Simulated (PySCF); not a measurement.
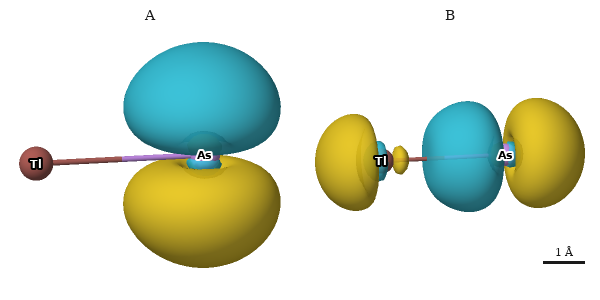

Figure 1: TlAs (charge +1, quartet). Two frontier α-spin orbitals, each drawn at the value that holds 80 % of its norm (yellow and cyan are the two phases), in no order; of a degenerate pair one member is drawn.

Core potentials replace the inner electrons of Tl.

These are results of PBE0/cc-pVDZ(-PP), non-relativistic Hamiltonian with scalar-relativistic core potentials where named, at a bond length of 3.197 Å in PySCF 2.14.0, not measurements.

Name the orbitals and rank them from lowest to highest energy.

Orbital B: σ, occupied in this spin, −12.07 eV; mainly on As (80 %).
Orbital A: π, occupied in this spin, −11.86 eV; almost wholly on As.
